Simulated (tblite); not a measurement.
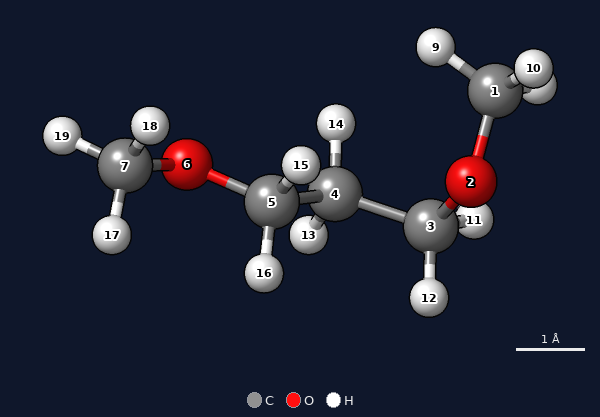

The starting structure (ball-and-stick view, seen at a tilt; atoms are numbered from 1 in the order of the input). Bond lengths as drawn: C–C 1.52 to 1.53 Å, C–H 1.09 to 1.10 Å and C–O 1.40 to 1.41 Å.

Molecular dynamics, with input and output: C5H12O2

The run: molecular dynamics of C5H12O2 (1,3-dimethoxypropane), SMILES COCCCOC. Method and program: GFN2-xTB Langevin dynamics, gas phase (tblite 0.8.0).

**Input**
```
{"job": {"kind": "md", "xc": "GFN2-xTB", "basis": "xTB", "temperature": 200, "steps": 2000, "every": 50}, "charge": 0, "multiplicity": 1}
C      2.591542     0.808804    -0.082680
O      1.987345    -0.237433     0.637675
C      1.374643    -1.221746    -0.161680
C      0.097397    -0.760534    -0.870822
C     -0.930908    -0.229927     0.121465
O     -2.036002     0.275893    -0.594674
C     -3.017115     0.832596     0.238423
H      3.290899     0.419441    -0.832944
H      1.854038     1.445347    -0.582870
H      3.138105     1.404056     0.646503
H      2.088821    -1.593871    -0.912545
H      1.138085    -2.033608     0.531351
H     -0.325506    -1.602819    -1.418564
H      0.322720     0.025942    -1.592264
H     -0.479811     0.564539     0.735620
H     -1.254495    -1.035285     0.800450
H     -3.415834     0.088305     0.939763
H     -2.616974     1.675986     0.816163
H     -3.816755     1.183564    -0.410671
```

The first line tells a small driver script what to run in tblite; the rest is the geometry in Å.

Run as:
```bash
OMP_NUM_THREADS=1 python <driver script> task.json out
```

**What the program printed**
```
t/fs     T/K      E/eV
    0.0   162.5   -678.57290
   25.0   155.6   -678.35437
   50.0   184.4   -678.22811
   75.0   138.7   -678.26268
  100.0   231.1   -678.30329
  125.0   214.1   -678.12285
  150.0   198.6   -678.12172
  175.0   238.5   -678.20233
  200.0   229.3   -678.05314
  225.0   219.3   -677.99608
  250.0   213.1   -677.96149
  275.0   234.8   -678.04951
  300.0   172.6   -677.85146
  325.0   290.7   -677.96390
  350.0   272.2   -678.07028
  375.0   233.6   -678.10176
  400.0   176.5   -678.11588
  425.0   200.6   -678.17421
  450.0   170.4   -678.00539
  475.0   144.6   -677.94526
  500.0   261.6   -678.07730
  525.0   257.7   -678.13476
  550.0   172.6   -677.94190
  575.0   202.7   -678.10120
  600.0   230.8   -678.04312
  625.0   276.7   -678.03442
  650.0   263.1   -678.03172
  675.0   251.5   -678.02588
  700.0   229.5   -678.02668
  725.0   163.5   -677.92518
  750.0   219.4   -678.07395
  775.0   279.6   -678.18838
  800.0   170.5   -678.15191
  825.0   162.0   -678.23423
  850.0   180.1   -678.13817
  875.0   162.2   -678.19321
  900.0   156.5   -678.05938
  925.0   182.3   -678.04908
  950.0   205.7   -678.14946
  975.0   158.7   -678.12354
 1000.0   203.5   -678.15751
```

**Trajectory as extended XYZ (Å, eV, eV/Å), 5 of the 41 frames kept, from step=0 to step=40**
```
19
Properties=species:S:1:pos:R:3:forces:R:3 step=0 time_fs=0.0 energy=-678.57290 temperature=162.5
C     2.5915    0.8088   -0.0827    0.0014   0.0038   0.0010
O     1.9873   -0.2374    0.6377   -0.0035   0.0002  -0.0037
C     1.3746   -1.2217   -0.1617   -0.0047  -0.0042  -0.0036
C     0.0974   -0.7605   -0.8708   -0.0003  -0.0019  -0.0002
C    -0.9309   -0.2299    0.1215    0.0076  -0.0012   0.0008
O    -2.0360    0.2759   -0.5947    0.0061  -0.0019   0.0072
C    -3.0171    0.8326    0.2384    0.0000  -0.0012   0.0009
H     3.2909    0.4194   -0.8329    0.0003   0.0012   0.0034
H     1.8540    1.4453   -0.5829    0.0019   0.0002  -0.0019
H     3.1381    1.4041    0.6465    0.0056   0.0009  -0.0003
H     2.0888   -1.5939   -0.9125    0.0001  -0.0041   0.0037
H     1.1381   -2.0336    0.5314    0.0004   0.0011   0.0024
H    -0.3255   -1.6028   -1.4186   -0.0025   0.0054  -0.0021
H     0.3227    0.0259   -1.5923   -0.0084  -0.0015   0.0027
H    -0.4798    0.5645    0.7356   -0.0034   0.0004  -0.0030
H    -1.2545   -1.0353    0.8004    0.0027   0.0044  -0.0033
H    -3.4158    0.0883    0.9398    0.0011  -0.0034  -0.0034
H    -2.6170    1.6760    0.8162   -0.0047   0.0001   0.0016
H    -3.8168    1.1836   -0.4107    0.0005   0.0017  -0.0021
19
Properties=species:S:1:pos:R:3:forces:R:3 step=10 time_fs=250.0 energy=-677.96149 temperature=213.1
C     2.5460    0.1274    0.2234    0.6685  -2.4128   0.6480
O     1.7441   -1.0139    0.6779    0.9553   1.0264  -0.0056
C     1.1274   -1.6760   -0.3898    1.7459  -1.9545  -0.4984
C    -0.0121   -0.8790   -0.9589   -0.5456  -0.2755   0.4792
C    -0.9213   -0.4711    0.2030   -1.1468   2.0817  -2.0445
O    -2.0537    0.1228   -0.5186    0.0241  -0.2927   1.0031
C    -3.2013    0.3102    0.2937    0.0803   0.7616  -1.4935
H     3.2245   -0.2035   -0.5870   -0.4418   0.1234   0.0159
H     1.9262    0.9148   -0.0724   -0.7781   1.1747  -0.4693
H     3.2099    0.4166    1.0327   -0.2874   0.0235   0.3348
H     1.9568   -1.8352   -1.1581   -0.8821   0.0312   0.2186
H     0.8894   -2.7707   -0.0410   -0.0881   1.9823  -0.2943
H    -0.6174   -1.4344   -1.6968    0.3816   0.1831   0.3455
H     0.3435    0.0476   -1.4090    0.0244  -0.1740  -0.1943
H    -0.5035    0.3093    0.8471    0.2657  -0.0532  -0.0446
H    -1.2757   -1.2469    0.8098   -0.3391  -1.4478   0.7201
H    -3.5611   -0.5907    0.6923   -0.3256  -1.6501   0.6479
H    -3.0029    0.9717    1.1196    0.0218   0.6430   0.2291
H    -4.0144    0.6674   -0.3761    0.6671   0.2295   0.4024
19
Properties=species:S:1:pos:R:3:forces:R:3 step=20 time_fs=500.0 energy=-678.07730 temperature=261.6
C     2.7770    0.3911    0.0633   -0.9991   1.5463   1.2444
O     2.0750   -0.5413    0.8239   -0.7361  -0.3347   0.3966
C     1.4186   -1.5292    0.0507   -0.4378   0.1000   0.6499
C     0.1731   -0.9685   -0.6526   -0.4481  -0.8093  -0.0638
C    -0.8766   -0.5518    0.3925    1.4842   0.7427  -0.5546
O    -1.9760   -0.1807   -0.3525    0.0848   0.1353  -0.5763
C    -2.8799    0.5966    0.3260   -0.4611   0.2691   1.0283
H     3.7831    0.0980    0.0608    1.6110  -0.0745  -0.3336
H     2.3630    0.5422   -0.8964   -0.2278  -0.2432  -1.3364
H     2.6391    1.3987    0.5345    0.4139  -0.6697   0.1030
H     2.1251   -1.9251   -0.6545    0.3496  -0.4518  -0.5943
H     1.1526   -2.3132    0.7986   -0.0035   0.4174  -0.5988
H    -0.3098   -1.6845   -1.3571    0.4486   0.0321   0.6734
H     0.3798   -0.1094   -1.2928    0.2510   0.1053   0.2716
H    -0.4317    0.3207    0.9627   -0.5643  -0.7329  -0.1852
H    -1.1491   -1.3573    1.0452    0.1424  -0.5665   0.7093
H    -3.5833   -0.0107    0.9336    0.2932   0.2758  -0.0003
H    -2.4075    1.3850    0.9529   -0.0976  -0.4753  -0.0958
H    -3.3991    1.0788   -0.4542   -1.1033   0.7338  -0.7373
19
Properties=species:S:1:pos:R:3:forces:R:3 step=30 time_fs=750.0 energy=-678.07395 temperature=219.4
C     3.0372    0.7193   -0.2278    2.9269   0.8445  -0.0459
O     2.4871   -0.1462    0.6426   -1.3171  -1.1534   1.1533
C     1.6013   -1.0650    0.0613   -0.9608  -0.2235   1.1079
C     0.2090   -0.5137   -0.2795   -0.2083   0.2140  -0.0915
C    -0.6482    0.2592    0.7496   -0.3927  -1.8578   0.1721
O    -1.8371    0.4721    0.0077   -0.5892   0.1272   1.1542
C    -2.8203    1.2510    0.6896   -0.2130  -0.0073  -1.0427
H     3.4455    0.1753   -1.0914    0.1750   0.1208  -0.1870
H     2.4572    1.5400   -0.6017   -0.7270   0.4580   0.0096
H     3.9101    1.1240    0.3855   -0.7525  -0.0219  -1.0088
H     2.0345   -1.5251   -0.8206    0.1586  -0.0023  -0.4471
H     1.4633   -1.8631    0.8076    0.1344   0.1526   0.0211
H    -0.3953   -1.3615   -0.6270    0.0904   0.2378   0.0085
H     0.2759    0.2185   -1.0830    0.1661  -0.1819  -0.3548
H    -0.1905    1.1582    1.0751    0.5450   1.1841   0.0422
H    -0.8694   -0.3044    1.7051    0.1292   0.0264  -0.8070
H    -3.1159    0.9718    1.7052    0.5233  -0.4183  -0.0468
H    -2.4675    2.2769    0.6882   -0.0857   0.4383   0.2142
H    -3.7314    1.1838    0.0682    0.3975   0.0627   0.1483
19
Properties=species:S:1:pos:R:3:forces:R:3 step=40 time_fs=1000.0 energy=-678.15751 temperature=203.5
C     2.9381    1.1023   -0.2717   -0.1306  -0.8442  -0.0203
O     2.4301   -0.0990    0.3413    0.0693   0.4084  -0.5840
C     1.5464   -0.8919   -0.4054    0.6662  -1.9182  -1.1249
C     0.2421   -0.2910   -0.8382   -0.3860   0.2340   0.0810
C    -0.6298    0.1030    0.3197    0.1051   0.4234   0.3879
O    -1.8372    0.5987   -0.1799    0.0846  -0.0146  -0.2160
C    -2.5339    1.4455    0.6696   -1.1531  -0.2280  -0.1423
H     3.3803    0.9578   -1.2730   -0.1320  -0.4025   0.2599
H     2.1663    1.8593   -0.3883   -0.1270   0.1496   0.2456
H     3.7273    1.4198    0.4048   -0.1118   0.1890   0.0195
H     1.9756   -1.2728   -1.3923    0.3929   0.5293   0.8248
H     1.3815   -1.8505    0.1578    0.1428   0.9485   0.0773
H    -0.3297   -0.9358   -1.5097    0.1628  -0.2459   0.2475
H     0.4514    0.5817   -1.3911    0.2895   1.2056  -0.8753
H    -0.1630    0.8505    0.9916    0.1060  -0.1615  -0.3166
H    -0.7701   -0.7949    0.8749   -0.4693  -0.8752   0.9962
H    -3.1323    0.9208    1.4401    0.3802  -0.0431  -0.0773
H    -1.9380    2.2096    1.1385    0.5156   0.2553   0.2374
H    -3.2350    1.9153   -0.0073   -0.4052   0.3899  -0.0204
```

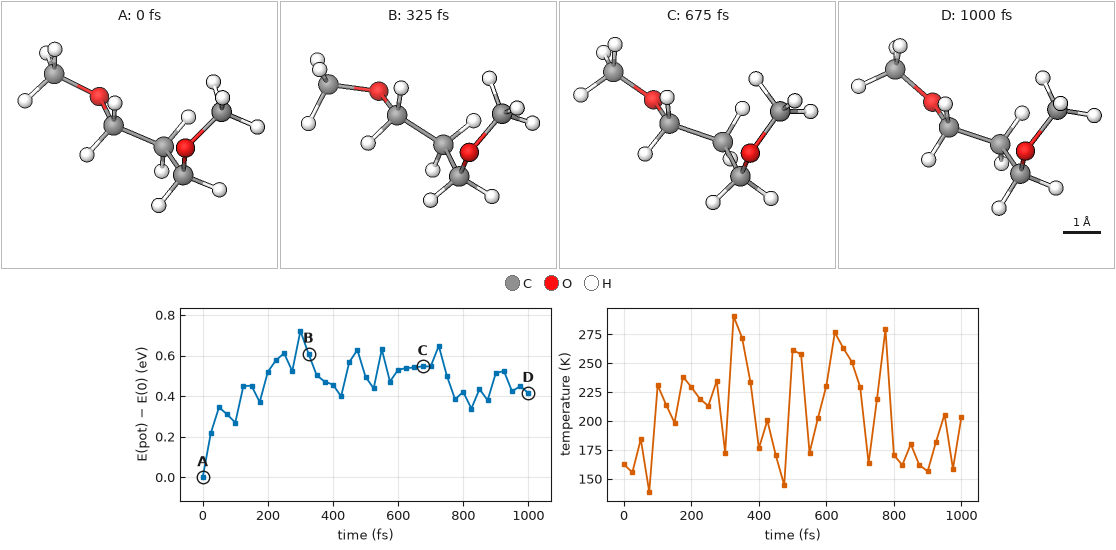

Frames of the molecular dynamics (ball-and-stick, seen at a tilt) above the curves, on which the letters mark them. The trajectory kept here has 41 frames over 1000 fs. The temperature starts at 162 K, ranges from 139 to 291 K and averages 209 K over the second half. The potential energy ends 0.415 eV above its first value. After an unweighted best fit of the last frame on the first, the root-mean-square displacement is 0.20 Å, and H17 has moved furthest (0.35 Å).

**Summary**

```tsv
quantity	value
outcome	finished
mean temperature over the second half	209 K
trajectory	41 frames kept, 1000 fs
hardware	1 CPU thread, shared host
wall time	11 s
peak memory	0.18 GiB
```

Hardware used: one thread of Intel Xeon Platinum 8375C. The machine was shared with other jobs.
